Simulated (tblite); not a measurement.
Geometry relaxation of CH₇F₃Si₃

CH₇F₃Si₃, SMILES FC(F)(F)[SiH]([SiH3])[SiH3], computed with GFN2-xTB geometry optimisation, gas phase (tblite 0.8.0).

It belongs to a series of runs on one base structure; here: H on Si replaced by CF3.

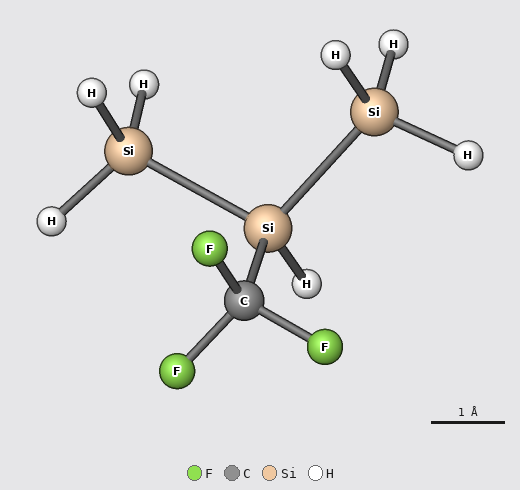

Figure 1. The input geometry (ball-and-stick view, seen at a tilt). Bond lengths as drawn: C–F 1.36 Å, C–Si 1.78 Å, H–Si 1.48 to 1.50 Å and Si–Si 2.26 to 2.27 Å.

Input file
```
{"job": {"kind": "relax", "xc": "GFN2-xTB", "basis": "xTB"}, "charge": 0, "multiplicity": 1}
F      1.524400    -2.164800     0.814800
C      1.423400    -0.806700     0.724100
F      1.049400    -0.372800     1.957900
F      2.687700    -0.344900     0.524600
Si     0.310500    -0.293500    -0.566800
Si     0.206800     1.971500    -0.480500
Si    -1.747500    -1.049400    -0.009300
H      0.703800    -0.751900    -1.944800
H     -0.216400     2.433200     0.865400
H     -0.770300     2.481400    -1.469800
H      1.528800     2.576400    -0.791500
H     -1.787100    -2.540700     0.010600
H     -2.163200    -0.550800     1.340900
H     -2.750900    -0.587500    -0.997700
```

The first line tells a small driver script what to run in tblite; the rest is the geometry in Å.

Command:
```bash
OMP_NUM_THREADS=1 python <driver script> task.json out
```

Log
```
step      E/eV     max force
  0    -681.85040    4.637
  1    -682.16648    1.075
  2    -682.24728    0.626
  3    -682.30346    0.401
  4    -682.32110    0.395
  5    -682.34304    0.308
  6    -682.35690    0.348
  7    -682.37315    0.294
  8    -682.38776    0.267
  9    -682.40057    0.252
 10    -682.40998    0.214
 11    -682.41666    0.208
 12    -682.42124    0.211
 13    -682.42489    0.163
 14    -682.42722    0.123
 15    -682.42871    0.112
 16    -682.43037    0.120
 17    -682.43247    0.126
 18    -682.43459    0.168
 19    -682.43600    0.159
 20    -682.43678    0.104
 21    -682.43744    0.123
 22    -682.43844    0.166
 23    -682.43997    0.183
 24    -682.44174    0.168
 25    -682.44299    0.111
 26    -682.44357    0.066
 27    -682.44400    0.092
 28    -682.44480    0.134
 29    -682.44640    0.206
 30    -682.44929    0.282
 31    -682.45287    0.270
 32    -682.45577    0.152
 33    -682.45717    0.052
 34    -682.45753    0.050
 35    -682.45794    0.062
 36    -682.45858    0.084
 37    -682.45926    0.084
 38    -682.45969    0.053
 39    -682.45985    0.023
 40    -682.45990    0.016
 41    -682.45995    0.019
 42    -682.46003    0.035
 43    -682.46016    0.046
 44    -682.46033    0.047
 45    -682.46054    0.043
 46    -682.46074    0.039
 47    -682.46088    0.027
 48    -682.46096    0.019
 49    -682.46100    0.018
 50    -682.46104    0.017
 51    -682.46110    0.028
 52    -682.46119    0.039
 53    -682.46133    0.045
 54    -682.46153    0.048
 55    -682.46176    0.049
 56    -682.46195    0.045
 57    -682.46205    0.030
 58    -682.46208    0.012
 59    -682.46209    0.009
```

Trajectory as extended XYZ (Å, eV, eV/Å), 8 of the 60 frames kept, from step=0 to step=59
```
14
Properties=species:S:1:pos:R:3:forces:R:3 step=0 energy=-681.85040
F     1.5244   -2.1648    0.8148    0.1770   0.4130   0.2100
C     1.4234   -0.8067    0.7241    2.6710  -1.4130   2.4410
F     1.0494   -0.3728    1.9579    0.2060  -0.1840  -0.3540
F     2.6877   -0.3449    0.5246   -0.1680  -0.2480   0.3230
Si    0.3105   -0.2935   -0.5668   -2.5950   1.1890  -3.6540
Si    0.2068    1.9715   -0.4805    0.3550   1.1810   0.0080
Si   -1.7475   -1.0494   -0.0093   -1.0790  -0.8250   0.4870
H     0.7038   -0.7519   -1.9448    0.2590  -0.0710   0.7050
H    -0.2164    2.4332    0.8654    0.0930  -0.0460  -0.3290
H    -0.7703    2.4814   -1.4698    0.2160  -0.1430   0.2470
H     1.5288    2.5764   -0.7915   -0.3620   0.0090   0.1040
H    -1.7871   -2.5407    0.0106   -0.1360   0.4210   0.0540
H    -2.1632   -0.5508    1.3409    0.1010  -0.1990  -0.4960
H    -2.7509   -0.5875   -0.9977    0.2630  -0.0830   0.2540
14
Properties=species:S:1:pos:R:3:forces:R:3 step=8 energy=-682.38776
F     1.5805   -2.1714    0.8467   -0.0840  -0.2150  -0.1310
C     1.4677   -0.8377    0.7066    0.0460  -0.0250   0.0680
F     1.0701   -0.3915    1.9207   -0.1470   0.1210   0.1610
F     2.7275   -0.3860    0.5657    0.1430   0.1310  -0.1830
Si    0.2055   -0.2393   -0.6614    0.0650  -0.0230  -0.0320
Si    0.2436    2.0762   -0.4961    0.0430   0.0420  -0.0150
Si   -1.8313   -1.1281    0.0039   -0.0480  -0.0620   0.0320
H     0.7966   -0.8084   -1.8928    0.0150   0.0110   0.1740
H    -0.2057    2.4685    0.8526    0.1050   0.0340  -0.1910
H    -0.7677    2.5361   -1.4656    0.1660   0.0760   0.1030
H     1.5575    2.6689   -0.7899   -0.1990   0.0500   0.0430
H    -1.8568   -2.5990    0.0383   -0.1190   0.1780   0.0210
H    -2.1878   -0.5800    1.3279   -0.0010  -0.1590  -0.1900
H    -2.8005   -0.6090   -0.9789    0.0160  -0.1580   0.1400
14
Properties=species:S:1:pos:R:3:forces:R:3 step=17 energy=-682.43247
F     1.5697   -2.1753    0.8168   -0.0420  -0.0680  -0.0470
C     1.4651   -0.8350    0.7100    0.0320  -0.0080   0.0800
F     1.0885   -0.4009    1.9366   -0.0280   0.0280   0.0700
F     2.7239   -0.3825    0.5370    0.0330   0.0530  -0.0670
Si    0.2036   -0.2353   -0.6530   -0.0520   0.0530   0.0680
Si    0.2681    2.0868   -0.5123   -0.0170   0.1150   0.0020
Si   -1.8323   -1.1574   -0.0064   -0.1210  -0.0290   0.0210
H     0.8453   -0.8348   -1.8316    0.0150  -0.0180  -0.0510
H    -0.1658    2.5121    0.8234    0.0280  -0.0190  -0.0210
H    -0.7206    2.6084   -1.4637    0.0360  -0.0140  -0.0060
H     1.5435    2.7476   -0.7895    0.0220  -0.0290  -0.0150
H    -1.9314   -2.6157    0.0525    0.0360  -0.0120  -0.0190
H    -2.2115   -0.6388    1.3127    0.0260  -0.0210  -0.0160
H    -2.8468   -0.6797   -0.9546    0.0330  -0.0310   0.0000
14
Properties=species:S:1:pos:R:3:forces:R:3 step=25 energy=-682.44299
F     1.5407   -2.1662    0.7866    0.0050  -0.0220   0.0110
C     1.4461   -0.8210    0.7274    0.0120  -0.0060   0.0180
F     1.1239   -0.4182    1.9791   -0.0070   0.0070   0.0080
F     2.6984   -0.3684    0.5056    0.0240   0.0060   0.0090
Si    0.1683   -0.2057   -0.6108    0.0100  -0.0130  -0.1100
Si    0.2849    2.1177   -0.5232    0.0140  -0.0160   0.0110
Si   -1.8539   -1.1856   -0.0071    0.0120  -0.0070   0.0150
H     0.8245   -0.8149   -1.7852   -0.0390   0.0280   0.0130
H    -0.1314    2.5320    0.8188   -0.0040   0.0690   0.0010
H    -0.6869    2.6371   -1.4901    0.0050   0.0160   0.0100
H     1.5752    2.7442   -0.8092    0.0170  -0.0220  -0.0060
H    -1.9146   -2.6463    0.0358    0.0260  -0.0090  -0.0050
H    -2.2149   -0.6777    1.3190   -0.0620  -0.0260   0.0100
H    -2.8610   -0.7277   -0.9689   -0.0120  -0.0060   0.0150
14
Properties=species:S:1:pos:R:3:forces:R:3 step=34 energy=-682.45753
F     1.5117   -2.1540    0.7642    0.0080  -0.0090   0.0140
C     1.4254   -0.8066    0.7384    0.0060  -0.0040  -0.0070
F     1.1487   -0.4305    2.0096   -0.0260   0.0100  -0.0250
F     2.6735   -0.3569    0.4862    0.0140  -0.0010   0.0080
Si    0.1151   -0.1614   -0.5600   -0.0040  -0.0050  -0.0380
Si    0.3267    2.1577   -0.5204   -0.0180  -0.0010  -0.0030
Si   -1.8704   -1.2378    0.0095   -0.0140   0.0150   0.0030
H     0.7383   -0.7536   -1.7622   -0.0170   0.0150   0.0220
H    -0.0737    2.6871    0.7849    0.0400   0.0100   0.0290
H    -0.6169    2.7035   -1.4995    0.0030   0.0020  -0.0360
H     1.6597    2.6671   -0.8472   -0.0090  -0.0020   0.0210
H    -1.8100   -2.7009   -0.0018   -0.0040   0.0220   0.0100
H    -2.3352   -0.7991    1.3273    0.0170  -0.0320   0.0340
H    -2.8934   -0.8149   -0.9512    0.0030  -0.0210  -0.0330
14
Properties=species:S:1:pos:R:3:forces:R:3 step=42 energy=-682.46003
F     1.5091   -2.1523    0.7644   -0.0100   0.0120   0.0080
C     1.4212   -0.8050    0.7351   -0.0140   0.0110  -0.0070
F     1.1384   -0.4250    2.0044   -0.0040  -0.0030  -0.0130
F     2.6703   -0.3560    0.4862   -0.0090   0.0060   0.0060
Si    0.1017   -0.1509   -0.5529    0.0150  -0.0260  -0.0180
Si    0.3287    2.1661   -0.5189    0.0140   0.0070  -0.0030
Si   -1.8766   -1.2420    0.0145   -0.0090  -0.0190   0.0040
H     0.7164   -0.7386   -1.7607   -0.0120   0.0090   0.0030
H    -0.0444    2.7177    0.7855    0.0010  -0.0010   0.0120
H    -0.5995    2.7148   -1.5123    0.0010   0.0020   0.0000
H     1.6706    2.6500   -0.8448    0.0100   0.0050   0.0010
H    -1.7906   -2.7035   -0.0040   -0.0020   0.0050   0.0040
H    -2.3491   -0.8355    1.3410    0.0110  -0.0030  -0.0050
H    -2.8970   -0.8403   -0.9596    0.0070  -0.0050   0.0090
14
Properties=species:S:1:pos:R:3:forces:R:3 step=51 energy=-682.46110
F     1.4950   -2.1438    0.7684    0.0130   0.0060  -0.0040
C     1.4078   -0.7968    0.7301   -0.0140   0.0060   0.0020
F     1.1149   -0.4117    1.9957   -0.0010   0.0070   0.0010
F     2.6575   -0.3458    0.4887   -0.0050  -0.0140   0.0050
Si    0.0921   -0.1472   -0.5609    0.0190  -0.0080  -0.0190
Si    0.3435    2.1691   -0.5178   -0.0010   0.0070  -0.0050
Si   -1.8727   -1.2570    0.0171   -0.0140  -0.0040   0.0010
H     0.6995   -0.7299   -1.7747    0.0000   0.0030   0.0100
H    -0.0237    2.7197    0.7893   -0.0010  -0.0070   0.0030
H    -0.5830    2.7226   -1.5104    0.0020   0.0130   0.0020
H     1.6880    2.6504   -0.8416   -0.0030  -0.0120   0.0000
H    -1.7850   -2.7186    0.0015    0.0100   0.0070  -0.0030
H    -2.3377   -0.8530    1.3464    0.0040   0.0030   0.0010
H    -2.8968   -0.8585   -0.9537   -0.0100  -0.0060   0.0060
14
Properties=species:S:1:pos:R:3:forces:R:3 step=59 energy=-682.46209
F     1.4824   -2.1331    0.7753   -0.0030   0.0010   0.0000
C     1.3919   -0.7866    0.7262   -0.0030   0.0000  -0.0020
F     1.0841   -0.3920    1.9856   -0.0010  -0.0010  -0.0030
F     2.6445   -0.3372    0.4971   -0.0050   0.0030  -0.0040
Si    0.0846   -0.1454   -0.5795    0.0010   0.0040  -0.0010
Si    0.3510    2.1696   -0.5213    0.0010   0.0010   0.0000
Si   -1.8714   -1.2654    0.0153    0.0020   0.0000   0.0010
H     0.6971   -0.7284   -1.7892    0.0060  -0.0060   0.0040
H    -0.0065    2.7020    0.7960    0.0010   0.0020   0.0000
H    -0.5645    2.7588   -1.5033   -0.0020  -0.0030   0.0020
H     1.7038    2.6300   -0.8407   -0.0010  -0.0030   0.0020
H    -1.7611   -2.7252    0.0007    0.0030   0.0000   0.0000
H    -2.3155   -0.8609    1.3514   -0.0010  -0.0010   0.0030
H    -2.9210   -0.8868   -0.9358    0.0010   0.0030  -0.0010
```

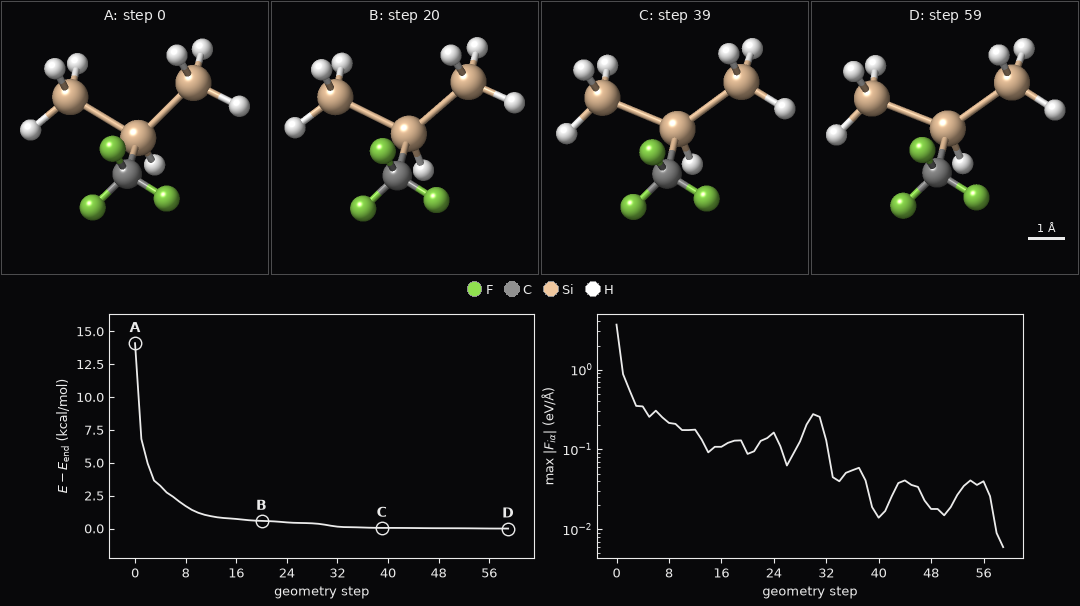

Figure 2. Frames of the relaxation (ball-and-stick view, seen at a tilt) above the curves, on which the letters mark them (steps are counted from 0).

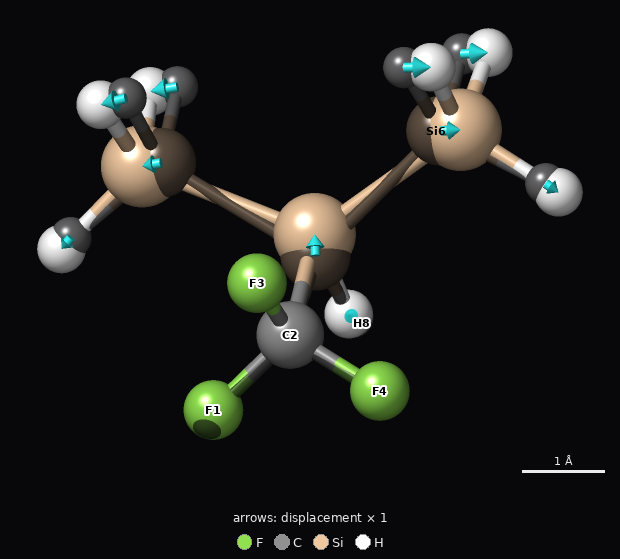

Figure 3. Start (faint) and end (solid) with the displacements as teal arrows, at true length (ball-and-stick view, seen at a tilt). The two geometries are laid on each other by the best rigid fit. The largest moves after the best rigid fit, 0.35 Å, are those of H9, H10, H13 and H14. Largest moves by element: H 0.35 Å, Si 0.27 Å, F 0.07 Å, C 0.04 Å. Among the contacts that change: C2–Si5 1.780 → 1.956 Å, Si5–Si7 2.262 → 2.331 Å, Si5–Si6 2.269 → 2.331 Å, Si7–H13 1.498 → 1.465 Å. Among the angles that change: Si6–Si5–Si7 106.4° → 124.5°, C2–Si5–H8 114.4° → 98.1°, Si5–Si6–H11 111.0° → 114.4°. After 59 geometry steps the energy has fallen by 14.1 kcal/mol. The largest force component goes from 3.7 to 0.006 eV/Å. (Atoms are counted from 1 in the order of the input.)

Summary

| quantity | value |
| --- | --- |
| outcome | converged |
| total energy | −682.4621 eV |
| hardware | 1 CPU thread, shared host |
| wall time | 0.71 s |
| peak memory | 0.18 GiB |

Hardware: one thread of Arm Neoverse N1. The machine was shared with other jobs.
